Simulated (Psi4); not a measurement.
**C$_{2}$H$_{2}$: geometry relaxation (part 1 of 3)**

System: C$_{2}$H$_{2}$, SMILES C#C.
Method: HF/STO-3G, RHF (Psi4 1.11).

The geometry comes from this level: MMFF94 from SMILES.

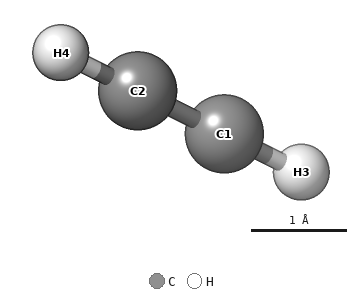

Figure 1. The input geometry (ball-and-stick view, seen at an oblique angle; atoms are numbered from 1 in the order of the input). Bond lengths as drawn: C–C 1.20 Å and C–H 1.07 Å.

The input (run.py)
```python
import psi4
from rdkit import Chem
from rdkit.Chem import AllChem

psi4.set_memory(1600000000)
psi4.set_num_threads(1)
psi4.core.set_output_file('output.dat', False)

rd = Chem.AddHs(Chem.MolFromSmiles('C#C'))
AllChem.EmbedMolecule(rd, randomSeed=133)
AllChem.MMFFOptimizeMolecule(rd, maxIters=2000)
atoms = '\n'.join(Chem.MolToXYZBlock(rd).splitlines()[2:])
mol = psi4.geometry('0 1\n' + atoms + '\nsymmetry c1')

options = {'geom_maxiter': 60}
psi4.set_options(options)

e_tot = psi4.optimize("scf/STO-3G", molecule=mol)
print('E =', round(e_tot, 9))
mol.save_xyz_file('final.xyz', False)
```

Machine: 1 thread of Intel Xeon (Granite Rapids), 64 GiB of memory available, shared host.

Launched with:
```bash
python run.py
```

Log
```
gradient() will perform analytic gradient computation.

   => Loading Basis Set <=

    Name: STO-3G
    Role: ORBITAL
    Keyword: BASIS

         ---------------------------------------------------------
                                   SCF
                              RHF Reference
                        1 Threads,   1525 MiB Core
         ---------------------------------------------------------

  ==> Geometry <==

    Molecular point group: c1
    Full point group: C_inf_v

    Geometry (in Angstrom), charge = 0, multiplicity = 1:

       Center              X                  Y                   Z               Mass
    ------------   -----------------  -----------------  -----------------  -----------------
         C            0.000000000000    -0.000000038383     0.600151434286    12.000000000000
         C           -0.000000000000    -0.000000038383    -0.600151444768    12.000000000000
         H           -0.000000766884     0.000000706670     1.665955796631     1.007825032230
         H            0.000000766884     0.000000207371    -1.665955671834     1.007825032230

  Running in c1 symmetry.

  Rotational constants: A = ************  B =      1.18394  C =      1.18394 [cm^-1]
  Rotational constants: A = ************  B =  35493.55271  C =  35493.55271 [MHz]
  Nuclear repulsion =   24.790409974233196

  Charge       = 0
  Multiplicity = 1
  Electrons    = 14
  Nalpha       = 7
  Nbeta        = 7

  ==> Algorithm <==

  SCF Algorithm Type is DF.
  DIIS enabled.
  MOM disabled.
  Fractional occupation disabled.
  Guess Type is SAD.
  Energy threshold   = 1.00e-08
  Density threshold  = 1.00e-08
  Integral threshold = 1.00e-12

  ==> Primary Basis <==

  Basis Set: STO-3G
    Blend: STO-3G
    Number of shells: 8
    Number of basis functions: 12
    Number of Cartesian functions: 12
    Spherical Harmonics?: true
    Max angular momentum: 1

   => Loading Basis Set <=

    Name: (STO-3G AUX)
    Role: JKFIT
    Keyword: DF_BASIS_SCF

  ==> Integral Setup <==

  DFHelper Memory: AOs need 0.000 GiB; user supplied 1.118 GiB.
  SCF_SUBTYPE=INCORE selected. In-core MEM_DF algorithm will be used.
  Using in-core AOs.

  ==> MemDFJK: Density-Fitted J/K Matrices <==

    J tasked:                   Yes
    K tasked:                   Yes
    wK tasked:                   No
    Memory [MiB]:              1144
    Algorithm:                 Core
    Schwarz Cutoff:           1E-12
    Mask sparsity (%):       0.0000
    Fitting Condition:        1E-10

   => Auxiliary Basis Set <=

  Basis Set: (STO-3G AUX)
    Blend: DEF2-UNIVERSAL-JKFIT
    Number of shells: 62
    Number of basis functions: 186
    Number of Cartesian functions: 218
    Spherical Harmonics?: true
    Max angular momentum: 4

  Minimum eigenvalue in the overlap matrix is 1.3428844128E-01.
  Reciprocal condition number of the overlap matrix is 6.5764378816E-02.
    Using symmetric orthogonalization.

  ==> Pre-Iterations <==

  SCF Guess: Superposition of Atomic Densities via on-the-fly atomic UHF (no occupation information).

   -------------------------
    Irrep   Nso     Nmo
   -------------------------
     A         12      12
   -------------------------
    Total      12      12
   -------------------------

  ==> Iterations <==

                           Total Energy        Delta E     RMS |[F,P]|

   @DF-RHF iter SAD:   -74.37323711001923   -7.43732e+01   0.00000e+00
   @DF-RHF iter   1:   -75.85291855899393   -1.47968e+00   3.17252e-03 ADIIS/DIIS
   @DF-RHF iter   2:   -75.85362844052678   -7.09882e-04   4.80880e-04 ADIIS/DIIS
   @DF-RHF iter   3:   -75.85365115603847   -2.27155e-05   4.31301e-05 DIIS
   @DF-RHF iter   4:   -75.85365131296361   -1.56925e-07   2.09721e-06 DIIS
   @DF-RHF iter   5:   -75.85365131350783   -5.44219e-10   2.41542e-07 DIIS
   @DF-RHF iter   6:   -75.85365131351512   -7.29017e-12   2.61632e-09 DIIS
  Energy and wave function converged.

  ==> Post-Iterations <==

    Orbital Energies [Eh]
    ---------------------

    Doubly Occupied:

       1A    -11.000281     2A    -10.997298     3A     -0.953788
       4A     -0.705309     5A     -0.607236     6A     -0.349436
       7A     -0.349436

    Virtual:

       8A      0.397058     9A      0.397058    10A      0.552517
      11A      0.727392    12A      1.474531

    Final Occupation by Irrep:
              A
    DOCC [     7 ]
    NA   [     7 ]
    NB   [     7 ]

  @DF-RHF Final Energy:   -75.85365131351512

   => Energetics <=

    Nuclear Repulsion Energy =             24.7904099742331958
    One-Electron Energy =                -151.3625542072093708
    Two-Electron Energy =                  50.7184929194610561
    Total Energy =                        -75.8536513135151154

Computation Completed

Properties will be evaluated at   0.000000,   0.000000,   0.000000 [a0]

Properties computed using the SCF density matrix

 Multipole Moments:

 ------------------------------------------------------------------------------------
     Multipole            Electronic (a.u.)      Nuclear  (a.u.)        Total (a.u.)
 ------------------------------------------------------------------------------------

 L = 1.  Multiply by 2.5417464519 to convert [e a0] to [Debye]
 Dipole X            :          0.0000000            0.0000000            0.0000000
 Dipole Y            :         -0.0000006            0.0000009            0.0000002
 Dipole Z            :          0.0000000            0.0000001            0.0000002
 Magnitude           :                                                    0.0000003

 ------------------------------------------------------------------------------------

	total time  =          0 seconds =       0.00 minutes

         ------------------------------------------------------------
                                   SCF GRAD
         ------------------------------------------------------------

  ==> Geometry <==

    Molecular point group: c1
    Full point group: C_inf_v

    Geometry (in Angstrom), charge = 0, multiplicity = 1:

       Center              X                  Y                   Z               Mass
    ------------   -----------------  -----------------  -----------------  -----------------
         C            0.000000000000    -0.000000038383     0.600151434286    12.000000000000
         C           -0.000000000000    -0.000000038383    -0.600151444768    12.000000000000
         H           -0.000000766884     0.000000706670     1.665955796631     1.007825032230
         H            0.000000766884     0.000000207371    -1.665955671834     1.007825032230

  Nuclear repulsion =   24.790409974233196

  ==> Basis Set <==

  Basis Set: STO-3G
    Blend: STO-3G
    Number of shells: 8
    Number of basis functions: 12
    Number of Cartesian functions: 12
    Spherical Harmonics?: true
    Max angular momentum: 1

  ==> DFJKGrad: Density-Fitted SCF Gradients <==

    Gradient:                    1
    J tasked:                  Yes
    K tasked:                  Yes
    wK tasked:                  No
    Integrals threads:           1
    Memory [MiB]:             1144
    Schwarz Cutoff:          1E-12
    Fitting Condition:       1E-10

   => Auxiliary Basis Set <=

  Basis Set: (STO-3G AUX)
    Blend: DEF2-UNIVERSAL-JKFIT
    Number of shells: 62
    Number of basis functions: 186
    Number of Cartesian functions: 218
    Spherical Harmonics?: true
    Max angular momentum: 4

  -Total Gradient:
     Atom            X                  Y                   Z
    ------   -----------------  -----------------  -----------------
       1        0.000000069977    -0.000000053440     0.092014565116
       2       -0.000000069977    -0.000000007879    -0.092014707526
       3       -0.000000025037     0.000000038810    -0.000407259718
       4        0.000000025037     0.000000022509     0.000407402128

	total time  =          0 seconds =       0.00 minutes

    			-----------------------------------------

    			 OPTKING 3.0: for geometry optimizations

    			        with contributions from

    			-----------------------------------------

	                            ===> Fragment 1 <==

	 Z (Atomic Numbers)          Masses                          Geom
	       6.000000            12.000000          0.00000000 -0.00000007  1.13412184
	       6.000000            12.000000         -0.00000000 -0.00000007 -1.13412186
	       1.000000             1.007825         -0.00000145  0.00000134  3.14820019
	       1.000000             1.007825          0.00000145  0.00000039 -3.14819996

	 - Coordinate -           - BOHR/RAD -       - ANG/DEG -
	 R(1,2)           =         2.268244           1.200303
	 R(1,3)           =         2.014078           1.065804
	 R(2,4)           =         2.014078           1.065804
	 L(1,2,4)         =         3.141592         179.999959
	 l(1,2,4)         =         3.141592         179.999987
	 L(2,1,3)         =         3.141593         180.000041
	 l(2,1,3)         =         3.141593         180.000040

	        --- Internal Coordinate Step in ANG or DEG, aJ/ANG or AJ/DEG ---
	-------------------------------------------------------------------------------
	           Coordinate      Previous         Force          Change          New
	           ----------      --------        ------          ------        ------
	               R(1,2)       1.20030       -0.75473       -0.04596       1.15434
	               R(1,3)       1.06580        0.00336        0.00056       1.06636
	               R(2,4)       1.06580        0.00336        0.00056       1.06636
	             L(1,2,4)     179.99996        0.00000        0.00002     179.99998
	             l(1,2,4)     179.99999        0.00000        0.00001     180.00000
	             L(2,1,3)     180.00004       -0.00000       -0.00002     180.00002
	             l(2,1,3)     180.00004       -0.00000       -0.00003     180.00001
	-------------------------------------------------------------------------------

	                                 ==> Convergence Check <==

	Measures of convergence in internal coordinates in au.

	Criteria marked as inactive (o), active & met (*), and active & unmet ( ).

	----------------------------------------------------------------------------------------------~
	   Step    Total Energy     Delta E     Max Force     RMS Force      Max Disp      RMS Disp   ~
	----------------------------------------------------------------------------------------------~
	  Convergence Criteria     1.00e-06 *    3.00e-04 *             o    1.20e-03 *             o~
	----------------------------------------------------------------------------------------------~
	     1     -75.85365131   -7.59e+01      9.16e-02      3.46e-02 o    8.69e-02      3.28e-02 o  ~
	----------------------------------------------------------------------------------------------

Next Geometry in Ang
	Fragment 1 (Ang)

	    C  -0.0000000976   0.0000001864   0.5771696077
	    C   0.0000000976   0.0000001095  -0.5771695206
	    H  -0.0000007214   0.0000005031   1.6435328542
	    H   0.0000007214   0.0000000382  -1.6435328270

    Structure for next step:
    Molecular point group: c1
    Full point group: C_inf_v

    Geometry (in Angstrom), charge = 0, multiplicity = 1:

    C            0.000000003485    -0.000000008842     0.577169566509
    C            0.000000003485    -0.000000008842    -0.577169561869
    H           -0.000000499230     0.000000056976     1.643532813001
    H            0.000000416234     0.000000153585    -1.643532868259

gradient() will perform analytic gradient computation.

  ==> Geometry <==

    Molecular point group: c1
    Full point group: C_inf_v

    Geometry (in Angstrom), charge = 0, multiplicity = 1:

       Center              X                  Y                   Z               Mass
    ------------   -----------------  -----------------  -----------------  -----------------
         C            0.000000003485    -0.000000008842     0.577169566509    12.000000000000
         C            0.000000003485    -0.000000008842    -0.577169561869    12.000000000000
         H           -0.000000499230     0.000000056976     1.643532813001     1.007825032230
         H            0.000000416234     0.000000153585    -1.643532868259     1.007825032230

  Running in c1 symmetry.

  Rotational constants: A = ************  B =      1.25432  C =      1.25432 [cm^-1]
  Rotational constants: A = ************  B =  37603.53570  C =  37603.53570 [MHz]
  Nuclear repulsion =   25.478715739177535

  Charge       = 0
  Multiplicity = 1
  Electrons    = 14
  Nalpha       = 7
  Nbeta        = 7

  ==> Algorithm <==

  SCF Algorithm Type is DF.
  DIIS enabled.
  MOM disabled.
  Fractional occupation disabled.
  Guess Type is READ.
  Energy threshold   = 1.00e-08
  Density threshold  = 1.00e-08
  Integral threshold = 1.00e-12

   => Loading Basis Set <=

    Name: STO-3G
    Role: ORBITAL
    Keyword: BASIS

  Reading orbitals from file scr/output.default.411150.180.npy, no projection.

   => Auxiliary Basis Set <=

  Basis Set: (STO-3G AUX)
    Blend: DEF2-UNIVERSAL-JKFIT
    Number of shells: 62
    Number of basis functions: 186
    Number of Cartesian functions: 218
    Spherical Harmonics?: true
    Max angular momentum: 4

  Minimum eigenvalue in the overlap matrix is 1.1342898100E-01.
  Reciprocal condition number of the overlap matrix is 5.4610301718E-02.
    Using symmetric orthogonalization.

  ==> Pre-Iterations <==

  SCF Guess: Orbitals guess was supplied from a previous computation.

   -------------------------------------------------------
    Irrep   Nso     Nmo     Nalpha   Nbeta   Ndocc  Nsocc
   -------------------------------------------------------
     A         12      12       7       7       7       0
   -------------------------------------------------------
    Total      12      12       7       7       7       0
   -------------------------------------------------------

  ==> Iterations <==

                           Total Energy        Delta E     RMS |[F,P]|

   @DF-RHF iter   0:   -75.88921138008966   -7.58892e+01   1.20388e-02
   @DF-RHF iter   1:   -75.85568581205530    3.35256e-02   1.32280e-03 ADIIS/DIIS
   @DF-RHF iter   2:   -75.85587980003115   -1.93988e-04   1.64542e-04 ADIIS/DIIS
   @DF-RHF iter   3:   -75.85588279543281   -2.99540e-06   2.06001e-05 DIIS
   @DF-RHF iter   4:   -75.85588284773739   -5.23046e-08   9.99221e-07 DIIS
   @DF-RHF iter   5:   -75.85588284785385   -1.16458e-10   1.82027e-08 DIIS
   @DF-RHF iter   6:   -75.85588284785379    5.68434e-14   2.58094e-09 DIIS
  Energy and wave function converged.

  ==> Post-Iterations <==

    Final Occupation by Irrep:
              A
    DOCC [     7 ]
    NA   [     7 ]
    NB   [     7 ]

  @DF-RHF Final Energy:   -75.85588284785379

   => Energetics <=

    Nuclear Repulsion Energy =             25.4787157391775345
    One-Electron Energy =                -152.6000168694939703
    Two-Electron Energy =                  51.2654182824626332
    Total Energy =                        -75.8558828478538061

Computation Completed

Properties will be evaluated at   0.000000,   0.000000,   0.000000 [a0]

Properties computed using the SCF density matrix

 Multipole Moments:
```

Cost: the Psi4 run behind this (4 atoms in its input) took 2.8 s of wall time on one thread of Intel Xeon 6975P-C (Granite Rapids). The machine was shared with other jobs, which can slow a run.
